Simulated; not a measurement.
# Ta2SiI2: one candidate of a structure search, part 2 of 3

Aim: relax a trial structure of Ta2SiI2 and see where it ends.

DFT PBE, scalar-relativistic, plane waves, PAW.

## (3) A loose first relaxation

input.yaml: that of step 2 with these lines changed.

```diff
@@ -24 +24,6 @@
   eigenvalues: true
+relax:
+  adjacent_minimum: "off"
+  f_tol: 0.04
+  max_steps: 70
+  cell: { stress_tol: 0.4 }
```

The run is started by

```sh
$ dft run input.yaml --threads 1 --pin off --max-ram 2560MiB --backend cpu --events-out ev --progress --plain --runs-dir out
```

Output:

```text
Warning: RAYON_NUM_THREADS=1 ignored (pool sized by the plan → 1); use --threads N
Engine: dft, aarch64-unknown-linux-gnu
[... 5 set-up lines as earlier in the session ...]
  parameter kappa = 0.804
  parameter beta = 0.06672455060314922
  exchange = pbe_x(kappa = kappa, mu = beta*pi^2/3)
  correlation = pbe_c(beta = beta)
Crystal: 5 atoms, lattice volume = 165.962 Å³
Basis set: ecut = 420 eV, 3279 PW (Γ), exchange–correlation on 60×60×144 points (8 copies of the dense FFT grid, shifted against one another)
Bands: 39, of which v1, the nominal top of the filled ones, is band 32 counted from 1 (31 counted from 0)
[... 1 set-up line as earlier in the session ...]
Space group: P6/mmm (ITA 191), of the structure as read, at distance tolerance 5.5e-5 Å
k-points: 14 of 72
Non-local potential: Ta, projectors of the file, l = 0: 3, l = 1: 2, l = 2: 2, l = 3: 1
Non-local potential: Si, projectors of the file, l = 0: 2, l = 1: 2, l = 2: 2
Non-local potential: I, projectors of the file, l = 0: 2, l = 1: 2, l = 2: 2, l = 3: 2
PAW form: soft (Blöchl's): semilocal exchange-correlation on the pseudo side does not see the compensation charge
PAW one-centre angular grid: Ta, 590 points (default); XC on 64 Gauss nodes
PAW one-centre angular grid: Si, 110 points (default); XC on 64 Gauss nodes
PAW one-centre angular grid: I, 590 points (default); XC on 64 Gauss nodes
Initial density: superposition of atomic densities (neutral atoms: chi_scale 0, normalization atom), corrected by the library's trained network
Initial wavefunctions: pseudopotential atomic-orbital guess
Functional: x = pbe(κ = 0.804, μ = 0.2195149727645171), c = pbe(β = 0.06672455060314922)
SCF iter   1: F=—  HF=-35516.789847 eV  |F-HF|=—  |Δ(HF+E_count)|=         —  Δρ=8.87e-3  dr2=1.43e-1  ethr=1.77e-3  ⟨swp⟩=7.6  Hψ=2461  notcnv=0
preconditioner: auto → LDOS  [metal: Δε(μ)=0.053 eV  Ē_g=6.183 eV  σ=0.100 eV  W_gap=0.29  n_scr=36 (ndim 8)  ℏωp=14.7 eV  f_vac=0.174  D(μ)=4.93/eV (n_scr^D=36)  β→1.0]
SCF iter   2: F=—  HF=-35516.772964 eV  |F-HF|=—  |Δ(HF+E_count)|=   1.69e-2  Δρ=4.23e-3  dr2=1.53e-1  ethr=2.24e-4  ⟨swp⟩=2.9  Hψ=1190  notcnv=0  defer=15
SCF iter   3: F=—  HF=-35516.761138 eV  |F-HF|=—  |Δ(HF+E_count)|=   1.18e-2  Δρ=1.26e-3  dr2=6.20e-3  ethr=2.24e-4  ⟨swp⟩=2.1  Hψ=702  notcnv=0  defer=15
SCF iter   4: F=—  HF=-35516.761524 eV  |F-HF|=—  |Δ(HF+E_count)|=   3.86e-4  Δρ=1.00e-3  dr2=3.83e-3  ethr=9.69e-6  ⟨swp⟩=2.0  Hψ=955  notcnv=0  defer=15
SCF iter   5: F=—  HF=-35516.760781 eV  |F-HF|=—  |Δ(HF+E_count)|=   7.44e-4  Δρ=1.24e-4  dr2=6.34e-5  ethr=5.98e-6  ⟨swp⟩=2.0  Hψ=933  notcnv=0  defer=15
SCF iter   6: F=—  HF=-35516.760782 eV  |F-HF|=—  |Δ(HF+E_count)|=   1.13e-6  Δρ=3.85e-5  dr2=6.05e-6  ethr=9.91e-8  ⟨swp⟩=2.1  Hψ=709  notcnv=0  defer=12
SCF iter   7: F=—  HF=-35516.760784 eV  |F-HF|=—  |Δ(HF+E_count)|=   1.83e-6  Δρ=1.49e-5  dr2=8.79e-7  ethr=9.45e-9  ⟨swp⟩=2.0  Hψ=706  notcnv=0  defer=12
SCF iter   8: F=-35516.760784 eV  HF=-35516.760784 eV  |F-HF|=1.49e-8  |Δ(HF+E_count)|=   3.82e-8  Δρ=3.79e-6  dr2=3.63e-8  ethr=1.56e-10  ⟨swp⟩=8.8  Hψ=2977  notcnv=0
SCF 1 converged in 8 iterations: F = -35516.760784 eV  dr2 = 3.63e-8
relax step   1: F+E_penalty+E_count = -35516.76078355 eV  Δ(F+E_penalty+E_count) = +0.000e0 eV  max|allowed force component| = 6.289e0 eV/Å  Δτ_max = 0.0000 Å  P = +10.059 GPa  Ω = 165.962 Å³  (8 SCF iters, dr2 threshold 1.00e-7 eV, accepted)
Crystal: 5 atoms, lattice volume = 172.171 Å³
Basis set: ecut = 420 eV, 3327 PW (Γ), exchange–correlation on 60×60×144 points (8 copies of the dense FFT grid, shifted against one another)
Initial density: handed on by an earlier stage of this run
Initial wavefunctions: those handed on with the density
SCF iter   1: F=—  HF=-35518.909375 eV  |F-HF|=—  |Δ(HF+E_count)|=         —  Δρ=1.59e-2  dr2=2.45e0  ethr=3.10e-3  ⟨swp⟩=8.6  Hψ=2602  notcnv=0
preconditioner: auto → LDOS  [metal: Δε(μ)=0.059 eV  Ē_g=6.764 eV  σ=0.100 eV  W_gap=0.32  n_scr=36 (ndim 8)  ℏωp=15.0 eV  f_vac=0.148  D(μ)=4.75/eV (n_scr^D=36)  β→1.0]
SCF iter   2: F=—  HF=-35519.047925 eV  |F-HF|=—  |Δ(HF+E_count)|=   1.39e-1  Δρ=2.18e-2  dr2=3.64e0  ethr=3.10e-3  ⟨swp⟩=3.2  Hψ=1215  notcnv=0  defer=16
SCF iter   3: F=—  HF=-35518.634313 eV  |F-HF|=—  |Δ(HF+E_count)|=   4.14e-1  Δρ=5.44e-3  dr2=1.98e-1  ethr=3.10e-3  ⟨swp⟩=3.1  Hψ=900  notcnv=0  defer=16
SCF iter   4: F=—  HF=-35518.611623 eV  |F-HF|=—  |Δ(HF+E_count)|=   2.27e-2  Δρ=5.58e-4  dr2=1.47e-3  ethr=3.09e-4  ⟨swp⟩=2.4  Hψ=923  notcnv=0  defer=15
SCF iter   5: F=—  HF=-35518.611558 eV  |F-HF|=—  |Δ(HF+E_count)|=   6.41e-5  Δρ=2.82e-4  dr2=3.46e-4  ethr=2.29e-6  ⟨swp⟩=2.4  Hψ=815  notcnv=0  defer=15
SCF iter   6: F=—  HF=-35518.611548 eV  |F-HF|=—  |Δ(HF+E_count)|=   1.00e-5  Δρ=6.37e-5  dr2=3.31e-6  ethr=5.41e-7  ⟨swp⟩=2.3  Hψ=793  notcnv=0  defer=15
SCF iter   7: F=—  HF=-35518.611549 eV  |F-HF|=—  |Δ(HF+E_count)|=   7.11e-7  Δρ=1.77e-5  dr2=5.87e-7  ethr=7.81e-10  ⟨swp⟩=10.9  Hψ=2751  notcnv=0
SCF iter   8: F=-35518.611549 eV  HF=-35518.611549 eV  |F-HF|=8.24e-9  |Δ(HF+E_count)|=   2.45e-8  Δρ=4.23e-6  dr2=5.18e-8  ethr=7.81e-10  ⟨swp⟩=4.1  Hψ=1797  notcnv=0
SCF 2 converged in 8 iterations: F = -35518.611549 eV  dr2 = 5.18e-8
relax step   2: F+E_penalty+E_count = -35518.61154919 eV  Δ(F+E_penalty+E_count) = -1.851e0 eV  max|allowed force component| = 2.302e0 eV/Å  Δτ_max = 0.1950 Å  P = +2.976 GPa  Ω = 172.171 Å³  energy of the carried Pulay correction = -9.480e-4 eV  (8 SCF iters, dr2 threshold 5.00e-7 eV, accepted)
Crystal: 5 atoms, lattice volume = 172.517 Å³
Basis set: ecut = 420 eV, 3363 PW (Γ), exchange–correlation on 60×60×144 points (8 copies of the dense FFT grid, shifted against one another)
iter 1 solved again at ethr=3.04e-3 eV; its pass at ethr=3.10e-3 eV (dr2=1.95e0 eV) is discarded
SCF iter   1: F=—  HF=-35519.213179 eV  |F-HF|=—  |Δ(HF+E_count)|=         —  Δρ=1.12e-2  dr2=2.00e0  ethr=3.04e-3  ⟨swp⟩=1.0  Hψ=2693  notcnv=0
preconditioner: auto → LDOS  [metal: Δε(μ)=0.040 eV  Ē_g=6.547 eV  σ=0.100 eV  W_gap=0.22  n_scr=36 (ndim 8)  ℏωp=15.0 eV  f_vac=0.135  D(μ)=5.31/eV (n_scr^D=36)  β→1.0]
SCF iter   2: F=—  HF=-35519.184407 eV  |F-HF|=—  |Δ(HF+E_count)|=   2.88e-2  Δρ=1.27e-2  dr2=1.01e0  ethr=3.04e-3  ⟨swp⟩=3.0  Hψ=1073  notcnv=0
SCF iter   3: F=—  HF=-35519.051668 eV  |F-HF|=—  |Δ(HF+E_count)|=   1.33e-1  Δρ=1.94e-3  dr2=1.61e-2  ethr=1.57e-3  ⟨swp⟩=3.4  Hψ=1050  notcnv=0  defer=18
SCF iter   4: F=—  HF=-35519.050158 eV  |F-HF|=—  |Δ(HF+E_count)|=   1.51e-3  Δρ=3.71e-4  dr2=4.18e-4  ethr=2.51e-5  ⟨swp⟩=2.3  Hψ=778  notcnv=0  defer=18
SCF iter   5: F=—  HF=-35519.050134 eV  |F-HF|=—  |Δ(HF+E_count)|=   2.42e-5  Δρ=9.93e-5  dr2=4.02e-5  ethr=6.53e-7  ⟨swp⟩=2.3  Hψ=827  notcnv=0  defer=18
SCF iter   6: F=—  HF=-35519.050137 eV  |F-HF|=—  |Δ(HF+E_count)|=   2.69e-6  Δρ=2.98e-5  dr2=1.96e-6  ethr=6.29e-8  ⟨swp⟩=2.0  Hψ=733  notcnv=0  defer=18
SCF iter   7: F=-35519.050137 eV  HF=-35519.050137 eV  |F-HF|=4.67e-8  |Δ(HF+E_count)|=   8.25e-8  Δρ=1.02e-5  dr2=1.67e-7  ethr=7.81e-10  ⟨swp⟩=11.7  Hψ=2607  notcnv=0
the search or the solves at the SCF's close seem to have found levels that the self-consistency loop had missed (the run counts 2). By its estimate they hold under 1e-12 electrons; where the run keeps them, the occupations were computed again with them
SCF 3 converged in 7 iterations: F = -35519.050137 eV  dr2 = 1.67e-7
relax step   3: F+E_penalty+E_count = -35519.05013682 eV  Δ(F+E_penalty+E_count) = -4.386e-1 eV  max|allowed force component| = 1.078e0 eV/Å  Δτ_max = 0.1282 Å  P = +0.755 GPa  Ω = 172.517 Å³  energy of the carried Pulay correction = -9.998e-4 eV  (7 SCF iters, dr2 threshold 5.00e-7 eV, accepted)
Crystal: 5 atoms, lattice volume = 167.656 Å³
Basis set: ecut = 420 eV, 3291 PW (Γ), exchange–correlation on 60×60×144 points (8 copies of the dense FFT grid, shifted against one another)
SCF iter   1: F=—  HF=-35519.558862 eV  |F-HF|=—  |Δ(HF+E_count)|=         —  Δρ=1.50e-2  dr2=4.04e0  ethr=3.10e-3  ⟨swp⟩=8.9  Hψ=2395  notcnv=0
preconditioner: auto → LDOS  [metal: Δε(μ)=0.068 eV  Ē_g=6.489 eV  σ=0.100 eV  W_gap=0.34  n_scr=36 (ndim 8)  ℏωp=15.2 eV  f_vac=0.113  D(μ)=5.00/eV (n_scr^D=36)  β→1.0]
SCF iter   2: F=—  HF=-35519.394022 eV  |F-HF|=—  |Δ(HF+E_count)|=   1.65e-1  Δρ=1.39e-2  dr2=4.96e-1  ethr=3.10e-3  ⟨swp⟩=3.0  Hψ=1458  notcnv=0  defer=23
SCF iter   3: F=—  HF=-35519.248293 eV  |F-HF|=—  |Δ(HF+E_count)|=   1.46e-1  Δρ=1.88e-3  dr2=1.19e-2  ethr=7.75e-4  ⟨swp⟩=2.9  Hψ=1047  notcnv=0  defer=23
SCF iter   4: F=—  HF=-35519.247677 eV  |F-HF|=—  |Δ(HF+E_count)|=   6.16e-4  Δρ=5.98e-4  dr2=1.73e-3  ethr=1.86e-5  ⟨swp⟩=1.4  Hψ=531  notcnv=0  defer=23
SCF iter   5: F=—  HF=-35519.247587 eV  |F-HF|=—  |Δ(HF+E_count)|=   8.94e-5  Δρ=1.71e-4  dr2=7.47e-5  ethr=2.70e-6  ⟨swp⟩=2.8  Hψ=936  notcnv=0  defer=23
SCF iter   6: F=—  HF=-35519.247603 eV  |F-HF|=—  |Δ(HF+E_count)|=   1.51e-5  Δρ=3.60e-5  dr2=2.27e-6  ethr=1.17e-7  ⟨swp⟩=2.0  Hψ=769  notcnv=0  defer=23
SCF iter   7: F=-35519.247603 eV  HF=-35519.247603 eV  |F-HF|=9.59e-8  |Δ(HF+E_count)|=   3.68e-7  Δρ=9.00e-6  dr2=8.41e-8  ethr=7.81e-10  ⟨swp⟩=12.5  Hψ=2523  notcnv=0
SCF 4 converged in 7 iterations: F = -35519.247603 eV  dr2 = 8.41e-8
relax step   4: F+E_penalty+E_count = -35519.24760304 eV  Δ(F+E_penalty+E_count) = -1.975e-1 eV  max|allowed force component| = 4.174e-1 eV/Å  Δτ_max = 0.1433 Å  P = +0.524 GPa  Ω = 167.656 Å³  energy of the carried Pulay correction = -2.621e-4 eV  (7 SCF iters, dr2 threshold 5.00e-7 eV, accepted)
Crystal: 5 atoms, lattice volume = 166.379 Å³
iter 1 solved again at ethr=1.29e-3 eV; its pass at ethr=3.10e-3 eV (dr2=8.26e-1 eV) is discarded
SCF iter   1: F=—  HF=-35519.354158 eV  |F-HF|=—  |Δ(HF+E_count)|=         —  Δρ=7.32e-3  dr2=8.24e-1  ethr=1.29e-3  ⟨swp⟩=1.1  Hψ=3000  notcnv=0
preconditioner: auto → LDOS  [metal: Δε(μ)=0.030 eV  Ē_g=6.472 eV  σ=0.100 eV  W_gap=0.16  n_scr=36 (ndim 8)  ℏωp=15.2 eV  f_vac=0.107  D(μ)=4.18/eV (n_scr^D=36)  β→1.0]
SCF iter   2: F=—  HF=-35519.331579 eV  |F-HF|=—  |Δ(HF+E_count)|=   2.26e-2  Δρ=7.62e-3  dr2=1.93e-1  ethr=1.29e-3  ⟨swp⟩=3.1  Hψ=1132  notcnv=0
SCF iter   3: F=—  HF=-35519.284614 eV  |F-HF|=—  |Δ(HF+E_count)|=   4.70e-2  Δρ=1.08e-3  dr2=2.79e-3  ethr=3.01e-4  ⟨swp⟩=2.2  Hψ=1146  notcnv=0  defer=21
SCF iter   4: F=—  HF=-35519.284080 eV  |F-HF|=—  |Δ(HF+E_count)|=   5.34e-4  Δρ=2.96e-4  dr2=4.10e-4  ethr=4.37e-6  ⟨swp⟩=2.0  Hψ=694  notcnv=0  defer=21
SCF iter   5: F=—  HF=-35519.284048 eV  |F-HF|=—  |Δ(HF+E_count)|=   3.18e-5  Δρ=6.96e-5  dr2=7.71e-6  ethr=6.40e-7  ⟨swp⟩=2.0  Hψ=638  notcnv=0  defer=21
SCF iter   6: F=-35519.284048 eV  HF=-35519.284048 eV  |F-HF|=1.09e-7  |Δ(HF+E_count)|=   7.40e-8  Δρ=1.16e-5  dr2=3.23e-7  ethr=7.81e-10  ⟨swp⟩=12.0  Hψ=2891  notcnv=0
SCF 5 converged in 6 iterations: F = -35519.284048 eV  dr2 = 3.23e-7
relax step   5: F+E_penalty+E_count = -35519.28404797 eV  Δ(F+E_penalty+E_count) = -3.644e-2 eV  max|allowed force component| = 1.229e-2 eV/Å  Δτ_max = 0.0885 Å  P = +0.123 GPa  Ω = 166.379 Å³  energy of the carried Pulay correction = -6.476e-5 eV  (6 SCF iters, dr2 threshold 5.00e-7 eV, accepted)
Crystal: 5 atoms, lattice volume = 167.195 Å³
iter 1 solved again at ethr=4.24e-6 eV; its pass at ethr=3.10e-3 eV (dr2=2.71e-3 eV) is discarded
SCF iter   1: F=—  HF=-35519.288029 eV  |F-HF|=—  |Δ(HF+E_count)|=         —  Δρ=8.67e-4  dr2=3.06e-3  ethr=4.24e-6  ⟨swp⟩=2.6  Hψ=2900  notcnv=0
preconditioner: auto → LDOS  [metal: Δε(μ)=0.037 eV  Ē_g=6.469 eV  σ=0.100 eV  W_gap=0.21  n_scr=36 (ndim 8)  ℏωp=15.2 eV  f_vac=0.113  D(μ)=3.77/eV (n_scr^D=24)  β→1.0]
SCF iter   2: F=—  HF=-35519.287424 eV  |F-HF|=—  |Δ(HF+E_count)|=   6.05e-4  Δρ=4.61e-4  dr2=1.83e-3  ethr=4.24e-6  ⟨swp⟩=3.1  Hψ=1018  notcnv=0
SCF iter   3: F=—  HF=-35519.287236 eV  |F-HF|=—  |Δ(HF+E_count)|=   1.88e-4  Δρ=2.41e-4  dr2=1.53e-4  ethr=2.85e-6  ⟨swp⟩=2.0  Hψ=940  notcnv=0
SCF iter   4: F=—  HF=-35519.287195 eV  |F-HF|=—  |Δ(HF+E_count)|=   4.10e-5  Δρ=6.63e-5  dr2=9.50e-6  ethr=2.38e-7  ⟨swp⟩=2.0  Hψ=951  notcnv=0
SCF iter   5: F=—  HF=-35519.287193 eV  |F-HF|=—  |Δ(HF+E_count)|=   2.06e-6  Δρ=1.45e-5  dr2=9.11e-7  ethr=1.48e-8  ⟨swp⟩=2.0  Hψ=965  notcnv=0
SCF iter   6: F=-35519.287193 eV  HF=-35519.287193 eV  |F-HF|=5.82e-11  |Δ(HF+E_count)|=   1.52e-8  Δρ=2.80e-6  dr2=1.36e-8  ethr=7.81e-10  ⟨swp⟩=7.3  Hψ=2273  notcnv=0
the search or the solves at the SCF's close seem to have found levels that the self-consistency loop had missed (the run counts 1). By its estimate they hold under 1e-12 electrons; where the run keeps them, the occupations were computed again with them
SCF 6 converged in 6 iterations: F = -35519.287193 eV  dr2 = 1.36e-8
relax step   6: F+E_penalty+E_count = -35519.28719318 eV  Δ(F+E_penalty+E_count) = -3.145e-3 eV  max|allowed force component| = 8.535e-4 eV/Å  Δτ_max = 0.0051 Å  P = -0.059 GPa  Ω = 167.195 Å³  energy of the carried Pulay correction = -1.912e-4 eV  (6 SCF iters, dr2 threshold 5.00e-7 eV, accepted)
Initial wavefunctions: pseudopotential atomic-orbital guess (no wavefunctions were taken with the density)
iter 1 solved again at ethr=3.64e-7 eV; its pass at ethr=3.10e-3 eV (dr2=2.33e-4 eV) is discarded
SCF iter   1: F=—  HF=-35519.285777 eV  |F-HF|=—  |Δ(HF+E_count)|=         —  Δρ=1.72e-4  dr2=1.49e-6  ethr=3.64e-7  ⟨swp⟩=3.6  Hψ=3817  notcnv=0
preconditioner: auto → LDOS  [metal: Δε(μ)=0.033 eV  Ē_g=6.457 eV  σ=0.100 eV  W_gap=0.19  n_scr=36 (ndim 8)  ℏωp=15.2 eV  f_vac=0.113  D(μ)=3.78/eV (n_scr^D=24)  β→1.0]
SCF iter   2: F=—  HF=-35519.287361 eV  |F-HF|=—  |Δ(HF+E_count)|=   1.58e-3  Δρ=7.35e-6  dr2=8.80e-7  ethr=2.33e-9  ⟨swp⟩=3.0  Hψ=944  notcnv=0
SCF iter   3: F=—  HF=-35519.287361 eV  |F-HF|=—  |Δ(HF+E_count)|=   2.34e-7  Δρ=3.69e-6  dr2=2.54e-8  ethr=1.37e-9  ⟨swp⟩=2.0  Hψ=600  notcnv=0
SCF iter   4: F=—  HF=-35519.287361 eV  |F-HF|=—  |Δ(HF+E_count)|=   3.00e-7  Δρ=1.62e-6  dr2=1.64e-8  ethr=3.97e-11  ⟨swp⟩=2.0  Hψ=967  notcnv=0
SCF iter   5: F=-35519.287361 eV  HF=-35519.287361 eV  |F-HF|=2.31e-9  |Δ(HF+E_count)|=  3.49e-10  Δρ=1.06e-6  dr2=2.67e-9  ethr=5.00e-12  ⟨swp⟩=5.4  Hψ=2504  notcnv=0
SCF 7 converged in 5 iterations: F = -35519.287361 eV  dr2 = 2.67e-9
relax step   7: F+E_penalty+E_count = -35519.28736132 eV  Δ(F+E_penalty+E_count) = -1.681e-4 eV  max|allowed force component| = 1.008e-3 eV/Å  Δτ_max = 0.0000 Å  P = -0.061 GPa  Ω = 167.195 Å³  stress off target by 1.19e-1 GPa  SCF on the basis re-selected at this cell (its energy is not comparable with the rows above)  (5 SCF iters)
basis re-selected at this cell: Δ(F+E_penalty+E_count) = -1.681e-4 eV, ΔP = -0.002 GPa vs the last step (what re-selecting the basis moved, of the pressure what is left beyond the Pulay correction that the steps carried, after the strain that the cell walked since its last selection, with what the two solves' SCF thresholds leave and, on support functions, any second-order correction that the steps lacked; it is no measure of the basis error at this ecutwfc). This SCF's stress stands 1.19e-1 GPa from its target on what of the cell is left free (relax.cell.stress_tol is 4.00e-1 GPa) and its largest allowed force component is 1.01e-3 eV/Å (relax.f_tol is 4.00e-2 eV/Å): within both
SCF converged after 5 iterations
Free energy (F): -35519.287361 eV
Harris-Foulkes:  -35519.287361 eV  (|F-HF|=2.31e-9)
Internal energy: -35519.268477 eV  (E = F + TS)
E sigma→0 (E₀):  -35519.277919 eV
Entropy (-TS):   -0.018884 eV (-3.777 meV/atom)
Fermi energy:    7.910940 eV
--- Per-component energies (eV) ---
  E_band       = -1245.676058
  E_kinetic    = 1145.734971
  E_local      = -9911.355856  (includes V_loc(G=0)·N_el)
  E_nonlocal   = -123.003310
  E_hartree    = 4702.493572
  E_xc         = -743.020984
  E_vxc        = -704.939183  (∫ρ·V_xc dr)
  E_paw        = -26936.018496  (= ΣΔE_a)
  E_vpaw       = -1057.098067  (= ΣTr[D̂ρ^β])
  E_aug_tail   = 0.000242  (compensation charges beyond the density's cutoff)
  E_ewald      = -3654.098617
  E_smearing   = -0.018884  (= −TS)
  E_closure    = -0.000000  (closes the sum)
  Σ components = -35519.287361   (vs F -35519.287361, Δ=0.00e0)
--- Forces (eV/Å), atoms counted from 1 ---
  atom   1  Ta     0.00000000     0.00000000     0.00000000
  atom   2  Ta     0.00000000    -0.00000000    -0.00000000
  atom   3  Si    -0.00000000     0.00000000     0.00000000
  atom   4  I      0.00000000    -0.00000000     0.00100847
  atom   5  I     -0.00000000     0.00000000    -0.00100847
  max |Σ_I F_I| component: 5.55e-17 eV/Å
--- Stress (GPa, compression-positive) ---
       -0.119234       0.000000      -0.000000
       -0.000000      -0.119234       0.000000
       -0.000000       0.000000       0.055757
  P = ⅓ Tr σ = -0.0609 GPa (-0.609 kbar)
--- Band table (eV; the first three rows and the last of 14) ---
  k-point 0: bands = ["-59.6852", "-59.4222", "-38.8678", "-38.8668", "-38.8585", "-38.8585", "-38.8582", "-38.8582", "-38.8392", "-38.8392", "-38.8392", "-38.8392", "-26.6970", "-26.6970", "-26.6202", "-26.2576", "-25.4190", "-25.4190", "-6.7560", "-6.3612", "-0.0274", "2.6201", "3.1858", "3.8528", "3.8528", "4.3074", "4.3074", "6.6146", "6.6146", "6.8095", "7.7352", "8.4625", "8.4625", "8.7208", "8.7208", "9.7793", "9.8245", "9.8245", "9.9010"]
  k-point 1: bands = ["-59.6852", "-59.4222", "-38.8678", "-38.8668", "-38.8584", "-38.8584", "-38.8582", "-38.8582", "-38.8392", "-38.8392", "-38.8392", "-38.8392", "-26.6970", "-26.6970", "-26.6202", "-26.2576", "-25.4190", "-25.4190", "-6.7341", "-6.3904", "0.5146", "1.0769", "3.8703", "3.8703", "4.2805", "4.2805", "5.2587", "6.0732", "6.6143", "6.6143", "7.0028", "8.7212", "8.7212", "8.7589", "8.7589", "9.3079", "9.3079", "9.7804", "9.9815"]
  k-point 2: bands = ["-59.6700", "-59.4381", "-38.8677", "-38.8668", "-38.8585", "-38.8585", "-38.8582", "-38.8582", "-38.8392", "-38.8392", "-38.8392", "-38.8391", "-26.7266", "-26.6379", "-26.5989", "-26.2793", "-25.4829", "-25.3838", "-6.6681", "-6.3256", "0.1223", "2.5529", "3.1671", "3.4556", "3.7566", "3.8374", "3.9517", "6.5268", "7.1278", "7.1299", "7.5972", "7.6783", "8.2241", "8.7886", "9.1040", "9.4521", "9.7010", "10.1761", "10.2324"]
  k-point 13: bands = ["-59.5552", "-59.5552", "-38.8676", "-38.8667", "-38.8585", "-38.8585", "-38.8583", "-38.8583", "-38.8390", "-38.8390", "-38.8390", "-38.8390", "-26.8678", "-26.4396", "-26.4396", "-26.0683", "-26.0683", "-25.2225", "-6.3450", "-6.2259", "0.9046", "2.0328", "2.4802", "2.4802", "2.9097", "2.9097", "4.8022", "6.2879", "6.7639", "6.7639", "7.4930", "7.4930", "8.1207", "9.0415", "9.0415", "9.7094", "9.7328", "9.7328", "10.3477"]
--- Relaxed structure (6 steps of the walk, 6 accepted, 1 SCFs on fresh bases) ---
  F+E_penalty+E_count = -35519.28736132 eV   max|allowed force component| = 1.008e-3 eV/Å   (the final SCF, on the basis selected at the relaxed cell)
  cell:  # Å, volume = 167.1953 Å³
    - [4.455187845215634, -7.294605190655047e-34, 1.7194426520829757e-33]
    - [-2.227593922607817, 3.858305852588393, -9.499686604084179e-34]
    - [5.063980952806057e-33, 6.751974603741409e-34, 9.726610108160884]
  atoms:
    - { symbol: Ta, position: [0.3333333333333333, 0.6666666666666666, 1.6660817160950914e-36] }
    - { symbol: Ta, position: [0.6666666666666665, 0.3333333333333333, 1.4994735444855805e-35] }
    - { symbol: Si, position: [-1.9183249444551318e-33, -7.998382967562637e-35, 0.5] }
    - { symbol: I, position: [2.3452596515303013e-34, 1.2361137313505902e-34, 0.20237176911038954] }
    - { symbol: I, position: [6.571616724616272e-34, 4.051129035518744e-35, 0.79762823088961] }
```

It took 41 s on 1 thread of Arm Neoverse V2, shared host; peak memory 0.45 GiB.

Step by step:

```
step  energy from step 1 (eV/cell)  largest force component (eV/Å)  pressure (GPa)  volume (Å³)
   1                        0.0000                          6.2888           10.06       165.96
   2                       -1.8508                          2.3017            2.98       172.17
   3                       -2.2894                          1.0785            0.75       172.52
   4                       -2.4868                          0.4174            0.52       167.66
   5                       -2.5233                          0.0123            0.12       166.38
   6                       -2.5264                          0.0009           -0.06       167.20
   7                       -2.5266                          0.0010           -0.06       167.20
```

Step 1 is the start. Step 7 repeats the geometry before it on a plane-wave basis chosen anew for that cell, so its energy need not be comparable with the rows above.

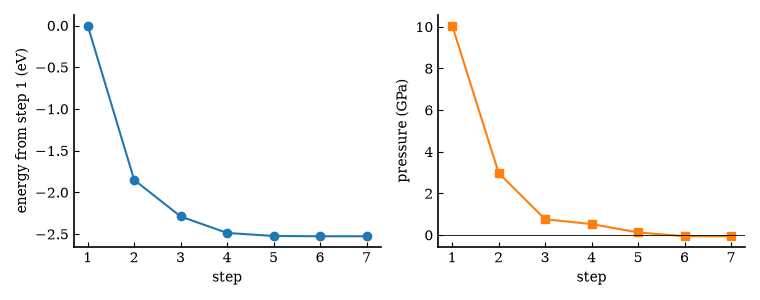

Energy and pressure along the relaxation.

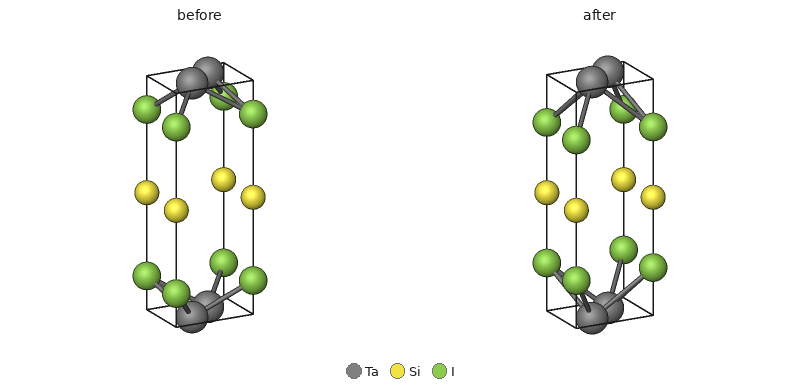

The structure before (left) and after (right) the relaxation, drawn at the same scale.

|  | before | after | change |
| --- | --- | --- | --- |
| a (Å) | 4.460 | 4.455 | -0.1 % |
| b (Å) | 4.460 | 4.455 | -0.1 % |
| c (Å) | 9.633 | 9.727 | +1.0 % |
| volume (Å³/atom) | 33.19 | 33.44 | +0.7 % |
| shortest distance (Å) | 2.575 | 2.572 | -0.1 % |
| space group (0.01 Å) | P6/mmm | P6/mmm | same |

The run keeps the 24 symmetry operations of the start, so it could not have lowered the symmetry.

(Part 2 of 3 ends here.)
